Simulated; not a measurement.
# A breaking trace: apex to apex contact, between Al (111) faces with pyramids, part 2 of 7

Wanted: the geometry, energy and conductance at each step of a pull.

DFT PBE, plane waves, PAW; relaxation of a junction, electrodes held but for their tips (the session's first sound run).

So far. Step 2 (Relaxing the junction, displacement 0 Å): The largest force component on a free atom ends at 0.034 eV/Å, under the limit of 0.05. The apex atoms end 2.97 Å apart.

## 3. Transmission, displacement 0 Å

This step: DFT PBE, plane waves, PAW; transmission of a junction between electrodes.

The cell is now read as a scatterer between two semi-infinite leads, named by two sites one period apart. The scattering states in its self-consistent potential are matched to the leads' states at each energy. A mesh across the current samples the surface zone of the faces.

The input, input.yaml:

```yaml
crystal:
  lattice:
    - [8.570134188, 0.0, 0.0]
    - [4.285067094, 7.4219539206, 0.0]
    - [0.0, 0.0, 23.2369467319]
  atoms:
    - { symbol: Al, position: [0.722222222, 0.722222222, 0.0] }
    - { symbol: Al, position: [0.722222222, 0.055555556, 0.0] }
    - { symbol: Al, position: [0.722222222, 0.388888889, 0.0] }
    - { symbol: Al, position: [0.055555556, 0.722222222, 0.0] }
    - { symbol: Al, position: [0.0555555557, 0.0555555557, 0.0] }
    - { symbol: Al, position: [0.0555555557, 0.3888888887, 0.0] }
    - { symbol: Al, position: [0.388888889, 0.722222222, 0.0] }
    - { symbol: Al, position: [0.3888888887, 0.0555555557, 0.0] }
    - { symbol: Al, position: [0.388888889, 0.388888889, 0.0] }
    - { symbol: Al, position: [0.8333333333, 0.8333333333, 0.100378725] }
    - { symbol: Al, position: [0.833333333, 0.166666667, 0.100378725] }
    - { symbol: Al, position: [0.833333333, 0.5, 0.100378725] }
    - { symbol: Al, position: [0.166666667, 0.833333333, 0.100378725] }
    - { symbol: Al, position: [0.1666666667, 0.1666666667, 0.100378725] }
    - { symbol: Al, position: [0.166666667, 0.5, 0.100378725] }
    - { symbol: Al, position: [0.5, 0.833333333, 0.100378725] }
    - { symbol: Al, position: [0.5, 0.166666667, 0.100378725] }
    - { symbol: Al, position: [0.5, 0.5, 0.100378725] }
    - { symbol: Al, position: [0.9444444443, 0.9444444443, 0.20075745] }
    - { symbol: Al, position: [0.944444444, 0.277777778, 0.20075745] }
    - { symbol: Al, position: [0.9444444443, 0.6111111113, 0.20075745] }
    - { symbol: Al, position: [0.277777778, 0.944444444, 0.20075745] }
    - { symbol: Al, position: [0.277777778, 0.277777778, 0.20075745] }
    - { symbol: Al, position: [0.277777778, 0.611111111, 0.20075745] }
    - { symbol: Al, position: [0.6111111113, 0.9444444443, 0.20075745] }
    - { symbol: Al, position: [0.611111111, 0.277777778, 0.20075745] }
    - { symbol: Al, position: [0.611111111, 0.611111111, 0.20075745] }
    - { symbol: Al, position: [0.3885010671, 0.3885010671, 0.2944783691] }
    - { symbol: Al, position: [0.7229978659, 0.3885010671, 0.2944783691] }
    - { symbol: Al, position: [0.3885010671, 0.7229978659, 0.2944783691] }
    - { symbol: Al, position: [0.5, 0.5, 0.3859564796] }
    - { symbol: Al, position: [0.5, 0.5, 0.5136647954] }
    - { symbol: Al, position: [0.6114989329, 0.6114989329, 0.6051429059] }
    - { symbol: Al, position: [0.2770021341, 0.6114989329, 0.6051429059] }
    - { symbol: Al, position: [0.6114989329, 0.2770021341, 0.6051429059] }
    - { symbol: Al, position: [0.388888889, 0.388888889, 0.698863825] }
    - { symbol: Al, position: [0.388888889, 0.722222222, 0.698863825] }
    - { symbol: Al, position: [0.3888888887, 0.0555555557, 0.698863825] }
    - { symbol: Al, position: [0.722222222, 0.388888889, 0.698863825] }
    - { symbol: Al, position: [0.722222222, 0.722222222, 0.698863825] }
    - { symbol: Al, position: [0.722222222, 0.055555556, 0.698863825] }
    - { symbol: Al, position: [0.0555555557, 0.3888888887, 0.698863825] }
    - { symbol: Al, position: [0.055555556, 0.722222222, 0.698863825] }
    - { symbol: Al, position: [0.0555555557, 0.0555555557, 0.698863825] }
    - { symbol: Al, position: [0.5, 0.5, 0.79924255] }
    - { symbol: Al, position: [0.5, 0.833333333, 0.79924255] }
    - { symbol: Al, position: [0.5, 0.166666667, 0.79924255] }
    - { symbol: Al, position: [0.833333333, 0.5, 0.79924255] }
    - { symbol: Al, position: [0.8333333333, 0.8333333333, 0.79924255] }
    - { symbol: Al, position: [0.833333333, 0.166666667, 0.79924255] }
    - { symbol: Al, position: [0.166666667, 0.5, 0.79924255] }
    - { symbol: Al, position: [0.166666667, 0.833333333, 0.79924255] }
    - { symbol: Al, position: [0.1666666667, 0.1666666667, 0.79924255] }
    - { symbol: Al, position: [0.611111111, 0.611111111, 0.899621275] }
    - { symbol: Al, position: [0.6111111113, 0.9444444443, 0.899621275] }
    - { symbol: Al, position: [0.611111111, 0.277777778, 0.899621275] }
    - { symbol: Al, position: [0.9444444443, 0.6111111113, 0.899621275] }
    - { symbol: Al, position: [0.9444444443, 0.9444444443, 0.899621275] }
    - { symbol: Al, position: [0.944444444, 0.277777778, 0.899621275] }
    - { symbol: Al, position: [0.277777778, 0.611111111, 0.899621275] }
    - { symbol: Al, position: [0.277777778, 0.944444444, 0.899621275] }
    - { symbol: Al, position: [0.277777778, 0.277777778, 0.899621275] }
kpoints:
  mp_grid: { grid: [4, 4, 1] }
scf:
  occupations: { method: fermi_dirac, width: 0.1 }
hamiltonian:
  xc: pbe
output:
  transmission:
    leads: [[53, 0]]
    e_range: [-0.42, 0.42]
    de: 0.035
    kmesh: [4, 4]
  write_potential: true
  write_density: true
  volumetric_format: npy
```

The run is started by

```sh
dft run input.yaml --threads 16 --pin off --max-ram 61440MiB --backend cuda --events-out ev --progress --plain --runs-dir out --max-vram 78GiB
```

Numbers of over 12 decimals in the logs are rounded to 6 here.

Output:

```text
[...]
Crystal: 62 atoms, lattice volume = 1478.036 Å³
Basis set: ecut = 420 eV, 28955 PW (Γ)
Bands: 155, of which v1, the nominal top of the filled ones, is band 93 counted from 1 (92 counted from 0)
Symmetry: 12 space group operations
[...]
k-points: 4 of 16
[...]
SCF iter   1: F=—  HF=-33315.625078 eV  |F-HF|=—  |Δ(HF+E_count)|=         —  Δρ=2.03e-3  dr2=8.83e-1  ethr=1.77e-3  ⟨swp⟩=8.5  Hψ=3614  notcnv=0  defer=13
[...]
SCF iter   7: F=-33315.589575 eV  HF=-33315.589575 eV  |F-HF|=7.73e-9  |Δ(HF+E_count)|=   1.16e-7  Δρ=9.01e-7  dr2=2.15e-8  ethr=5.38e-11  ⟨swp⟩=22.2  Hψ=2739  notcnv=0
SCF 1 converged in 7 iterations: F = -33315.589575 eV  dr2 = 2.15e-8
[...]
transmission: 23 of 116 steps passed
transmission: 29 of 116 steps passed
[...]
transmission: 116 of 116 steps passed
[...]
SCF converged after 7 iterations
[...]
--- Transmission ---
  basis      : 559 plane waves across, 29 finite elements along
  points     : 4, standing for a mesh of 4 x 4
  on the GPU : 4 of these points
  filling    : by the input's occupations and mesh, since the crystals that have channels conduct as metals do. If one of these is a semiconductor, that mesh has misplaced its level
  energies   : 25 from -0.420000 to 0.420000 eV about the Fermi level, 0.035000 eV apart; the leads are filled to 0.000000 eV, and channels, transmission and decay are at 0.000000 eV
  crystal 0  : Al9, at the sites [53, 0], period 2.3325 Å, over 13.99 Å; its Hamiltonian steps by up to 42.3 meV: too much for a lead, lay more layers or, if its atoms are ordered, name the step of that order
    offset         : up to 0.0000 Å between an atom of the period and one for which it stands
    filled         : 13.3 meV over the level at which it is neutral
    channels       : 1.168750e1 a spin
    conductance    : 1.4632e15 S/m² at 300 K; may be off by some 0.0 % by where its bands' edges are placed, 37.3 % from the k-mesh, 0.0 % from the distance to neutral
  junction   : crystal 0 to crystal 0, -0.47 to 20.44 Å
    transmission   : 9.673364e-1 a spin
    conductance    : 1.1807e14 S/m² at 300 K (9.8318e13 on every other point, 1.1650e14 on every other energy)
    error estimate : 1.3 % from the energy spacing and 2.5 % from band edges of the leads and from resonances (wavevectors taken as independent; lower de), 27.2 % from the k-mesh, 18.1 % from the steps of its leads' Hamiltonians or their offsets (lay more layers), 0.1 % from the distance to neutral
    resistance     : 7.7863e-3 Ω µm² beyond half of each lead's own
```

Run time: 38 s. Hardware: 1 × NVIDIA GB200 with 16 threads of Arm Neoverse V2, shared host; peak memory 4.7 GiB.

This step gave:

- energy at zero smearing: -33315.1592 eV
- transmission at the energy nearest the Fermi level, one spin: 0.9673
- step of the lead's Hamiltonian: 42.3 meV
- conductance of the junction: 0.9693 G₀
- conductance of the bulk lead, a 3×3 cell, mean over the mesh: 12.01 G₀
- channels of the bulk lead, one spin, mean over the mesh: 11.69

Transmission, one spin against energy, zero at the Fermi level:

| energy (eV) | transmission, one spin |
| --- | --- |
| -0.420 | 0.904 |
| -0.350 | 0.919 |
| -0.280 | 0.935 |
| -0.210 | 0.983 |
| -0.175 | 0.976 |
| -0.105 | 1.09 |
| -0.035 | 0.945 |
| 0.000 | 0.967 |
| 0.035 | 0.973 |
| 0.105 | 1.01 |
| 0.175 | 1.05 |
| 0.210 | 1.07 |
| 0.280 | 1.09 |
| 0.315 | 1.09 |
| 0.350 | 1.08 |
| 0.420 | 1.08 |

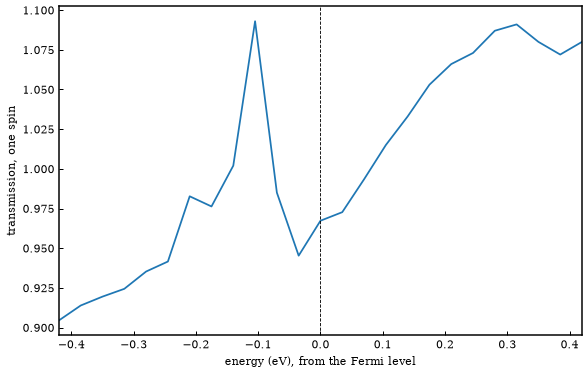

Transmission, one spin, plotted against energy.

Table of open channels of the lead, one spin by energy, zero at the Fermi level:

| energy (eV) | open channels of the lead, one spin |
| --- | --- |
| -0.420 | 10.9 |
| -0.385 | 10.9 |
| -0.315 | 10.9 |
| -0.280 | 11.7 |
| -0.210 | 12.1 |
| -0.175 | 12.4 |
| -0.140 | 12.4 |
| -0.070 | 12.1 |
| -0.035 | 12.1 |
| 0.000 | 11.7 |
| 0.035 | 12.1 |
| 0.070 | 12.1 |
| 0.140 | 11.3 |
| 0.175 | 11.3 |
| 0.210 | 12.4 |
| 0.280 | 12.8 |
| 0.315 | 12.1 |
| 0.385 | 12.1 |
| 0.420 | 12.3 |

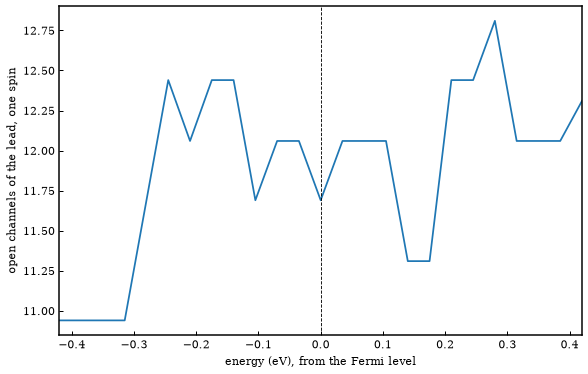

Open channels of the lead, one spin against energy.

The planar mean of the electrostatic potential energy, less the Fermi level oscillates, so the rows of the table below give means over windows of 2.32 Å about each position, cut where the curve ends. Its maxima inside the range that stand out by 2 % of the span (Å: eV): 1.3: -0.811, 3.6: -0.776, 6.0: 0.730, 10.3: 3.84, 14.8: 0.645, 17.4: -0.481, 19.8: -0.473, 22.1: -0.509. Its minima: 2.3: -7.40, 4.6: -7.35, 6.7: 0.0536, 14.1: 0.0584, 16.3: -7.35, 18.6: -7.40, 20.9: -7.39.

Table of planar mean of the electrostatic potential energy, less the Fermi level by z; means over each step:

| z (Å) | planar mean of the electrostatic potential energy, less the Fermi level (eV) |
| --- | --- |
| 1.16 | -4.58 |
| 3.48 | -4.58 |
| 5.80 | -2.15 |
| 8.12 | 2.12 |
| 10.44 | 3.39 |
| 12.76 | 2.15 |
| 15.08 | -2.06 |
| 17.40 | -4.59 |
| 19.72 | -4.59 |
| 22.04 | -4.48 |

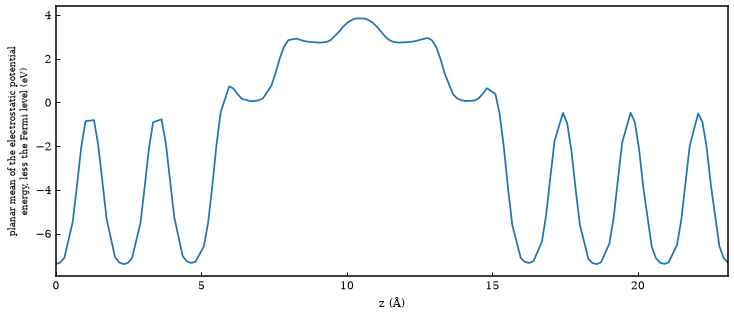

Planar mean of the electrostatic potential energy, less the Fermi level against z.

By hand: the program gives 1.1807 × 10^14 S/m² over the cell's cross-section of 63.61 Å² = 6.361 × 10^-19 m², so one cell conducts 7.510 × 10^-5 S. Divided by G0 = 2e²/h = 7.748 × 10^-5 S this is 0.969 G0, a resistance of 13.3 kΩ.

The conductance is 0.969 G₀. The lead's Hamiltonian steps by 42.3 meV, which the program calls too much for a lead. The largest term of the program's error estimate is 27 %, from the k-mesh.

## 4. Relaxing the junction, displacement 0.3 Å

This step: DFT PBE, plane waves, PAW; relaxation of a junction, electrodes held but for their tips.

The electrodes are moved to a displacement of 0.3 Å, starting from the last relaxed geometry, with the added length put in thirds behind each tip atom and into one gap between the tips; the free atoms then relax.

The cell differs from the one that the last finished run ended in (c 23.237 → 23.537 Å).

The input, input.yaml:

```yaml
crystal:
  lattice:
    - [8.570134188, 0.0, 0.0]
    - [4.285067094, 7.4219539206, 0.0]
    - [0.0, 0.0, 23.5369467319]
  atoms:
    - { symbol: Al, position: [0.722222222, 0.722222222, 0.0] }
    - { symbol: Al, position: [0.722222222, 0.055555556, 0.0] }
    - { symbol: Al, position: [0.722222222, 0.388888889, 0.0] }
    - { symbol: Al, position: [0.055555556, 0.722222222, 0.0] }
    - { symbol: Al, position: [0.055555556, 0.055555556, 0.0] }
    - { symbol: Al, position: [0.055555556, 0.388888889, 0.0] }
    - { symbol: Al, position: [0.388888889, 0.722222222, 0.0] }
    - { symbol: Al, position: [0.388888889, 0.055555556, 0.0] }
    - { symbol: Al, position: [0.388888889, 0.388888889, 0.0] }
    - { symbol: Al, position: [0.833333333, 0.833333333, 0.099099306] }
    - { symbol: Al, position: [0.833333333, 0.166666667, 0.099099306] }
    - { symbol: Al, position: [0.833333333, 0.5, 0.099099306] }
    - { symbol: Al, position: [0.166666667, 0.833333333, 0.099099306] }
    - { symbol: Al, position: [0.166666667, 0.166666667, 0.099099306] }
    - { symbol: Al, position: [0.166666667, 0.5, 0.099099306] }
    - { symbol: Al, position: [0.5, 0.833333333, 0.099099306] }
    - { symbol: Al, position: [0.5, 0.166666667, 0.099099306] }
    - { symbol: Al, position: [0.5, 0.5, 0.099099306] }
    - { symbol: Al, position: [0.944444444, 0.944444444, 0.198198612] }
    - { symbol: Al, position: [0.944444444, 0.277777778, 0.198198612] }
    - { symbol: Al, position: [0.944444444, 0.611111111, 0.198198612] }
    - { symbol: Al, position: [0.277777778, 0.944444444, 0.198198612] }
    - { symbol: Al, position: [0.277777778, 0.277777778, 0.198198612] }
    - { symbol: Al, position: [0.277777778, 0.611111111, 0.198198612] }
    - { symbol: Al, position: [0.611111111, 0.944444444, 0.198198612] }
    - { symbol: Al, position: [0.611111111, 0.277777778, 0.198198612] }
    - { symbol: Al, position: [0.611111111, 0.611111111, 0.198198612] }
    - { symbol: Al, position: [0.388501067, 0.388501067, 0.290724972] }
    - { symbol: Al, position: [0.722997866, 0.388501067, 0.290724972] }
    - { symbol: Al, position: [0.388501067, 0.722997866, 0.290724972] }
    - { symbol: Al, position: [0.5, 0.5, 0.385285749] }
    - { symbol: Al, position: [0.5, 0.5, 0.515614945] }
    - { symbol: Al, position: [0.611498933, 0.611498933, 0.610175722] }
    - { symbol: Al, position: [0.277002134, 0.611498933, 0.610175722] }
    - { symbol: Al, position: [0.611498933, 0.277002134, 0.610175722] }
    - { symbol: Al, position: [0.388888889, 0.388888889, 0.702702082] }
    - { symbol: Al, position: [0.388888889, 0.722222222, 0.702702082] }
    - { symbol: Al, position: [0.388888889, 0.055555556, 0.702702082] }
    - { symbol: Al, position: [0.722222222, 0.388888889, 0.702702082] }
    - { symbol: Al, position: [0.722222222, 0.722222222, 0.702702082] }
    - { symbol: Al, position: [0.722222222, 0.055555556, 0.702702082] }
    - { symbol: Al, position: [0.055555556, 0.388888889, 0.702702082] }
    - { symbol: Al, position: [0.055555556, 0.722222222, 0.702702082] }
    - { symbol: Al, position: [0.055555556, 0.055555556, 0.702702082] }
    - { symbol: Al, position: [0.5, 0.5, 0.801801388] }
    - { symbol: Al, position: [0.5, 0.833333333, 0.801801388] }
    - { symbol: Al, position: [0.5, 0.166666667, 0.801801388] }
    - { symbol: Al, position: [0.833333333, 0.5, 0.801801388] }
    - { symbol: Al, position: [0.833333333, 0.833333333, 0.801801388] }
    - { symbol: Al, position: [0.833333333, 0.166666667, 0.801801388] }
    - { symbol: Al, position: [0.166666667, 0.5, 0.801801388] }
    - { symbol: Al, position: [0.166666667, 0.833333333, 0.801801388] }
    - { symbol: Al, position: [0.166666667, 0.166666667, 0.801801388] }
    - { symbol: Al, position: [0.611111111, 0.611111111, 0.900900694] }
    - { symbol: Al, position: [0.611111111, 0.944444444, 0.900900694] }
    - { symbol: Al, position: [0.611111111, 0.277777778, 0.900900694] }
    - { symbol: Al, position: [0.944444444, 0.611111111, 0.900900694] }
    - { symbol: Al, position: [0.944444444, 0.944444444, 0.900900694] }
    - { symbol: Al, position: [0.944444444, 0.277777778, 0.900900694] }
    - { symbol: Al, position: [0.277777778, 0.611111111, 0.900900694] }
    - { symbol: Al, position: [0.277777778, 0.944444444, 0.900900694] }
    - { symbol: Al, position: [0.277777778, 0.277777778, 0.900900694] }
kpoints:
  mp_grid: { grid: [2, 2, 1] }
scf:
  occupations: { method: fermi_dirac, width: 0.1 }
hamiltonian:
  xc: pbe
relax:
  constraints:
    - { sites: [0, 1, 2, 3, 4, 5, 6, 7, 8, 9, 10, 11, 12, 13, 14, 15, 16, 17, 18, 19, 20, 21, 22, 23, 24, 25, 26, 35, 36, 37, 38, 39, 40, 41, 42, 43, 44, 45, 46, 47, 48, 49, 50, 51, 52, 53, 54, 55, 56, 57, 58, 59, 60, 61] }
  f_tol: 0.05
  max_steps: 45
```

Output:

```text
[...]
Crystal: 62 atoms, lattice volume = 1497.118 Å³
Basis set: ecut = 420 eV, 29305 PW (Γ), exchange–correlation on 120×120×320 points (8 copies of the dense FFT grid, shifted against one another)
Bands: 155, of which v1, the nominal top of the filled ones, is band 93 counted from 1 (92 counted from 0)
Symmetry: 12 space group operations
[...]
k-points: 2 of 4
[...]
- { symbol: Al, position: [0.722222, 0.388889, 0.0] }
    - { symbol: Al, position: [0.055556, 0.722222, 0.0] }
    - { symbol: Al, position: [0.055556, 0.055556, 0.0] }
    - { symbol: Al, position: [0.055556, 0.388889, 0.0] }
    - { symbol: Al, position: [0.388889, 0.722222, 0.0] }
    - { symbol: Al, position: [0.388889, 0.055556, 0.0] }
[...]
- { symbol: Al, position: [0.944444, 0.277778, 0.900900694] }
    - { symbol: Al, position: [0.277777778, 0.611111, 0.900900694] }
    - { symbol: Al, position: [0.277778, 0.944444, 0.900900694] }
    - { symbol: Al, position: [0.277778, 0.277778, 0.900900694] }
[key lines of the parts left out:]
SCF converged after 5 iterations
```

The job ended after 1.9 s (1 × NVIDIA GB200 with 16 threads; peak memory 1.3 GiB).

The steps of the relaxation:

| step | energy less that of the first step (eV) | largest force component (eV/Å) |
| --- | --- | --- |
| 1 | 0.0000 | 0.4243 |
| 2 | -0.0362 | 0.0711 |
| 3 | -0.0385 | 0.0080 |

Forces are held to the 12 operations that the run works with; a distortion that breaks them can't arise in this run.

The atoms that moved most (Å):

| atom | dx | dy | dz | length |
| --- | --- | --- | --- | --- |
| Al31 | 0.000 | 0.000 | -0.089 | 0.089 |
| Al32 | 0.000 | 0.000 | 0.089 | 0.089 |
| Al28 | -0.004 | -0.002 | 0.005 | 0.006 |
| Al29 | 0.004 | -0.002 | 0.005 | 0.006 |
| Al33 | 0.004 | 0.002 | -0.005 | 0.006 |
| Al30 | 0.000 | 0.004 | 0.005 | 0.006 |
| Al35 | 0.000 | -0.004 | -0.005 | 0.006 |
| Al34 | -0.004 | 0.002 | -0.005 | 0.006 |

By hand: the energy changes by +0.2563 eV over 0.30 Å, a mean force of 0.854 eV/Å × 1.602 = 1.37 nN, on the relaxations' thin mesh.

The largest force component on a free atom ends at 0.008 eV/Å, under the limit of 0.05. The apex atoms end 3.25 Å apart.

(Continued in part 3 of 7.)

[Logs are printed without paths, hosts, clocks, repeated set-up lines and the standing remarks that a program may print on its own settings, such as how far it seeks lower states.]

[Hosts, paths, dates, database ids (printed as entryN), source tags and the programs' standing remarks are cut or masked in the printed files.]
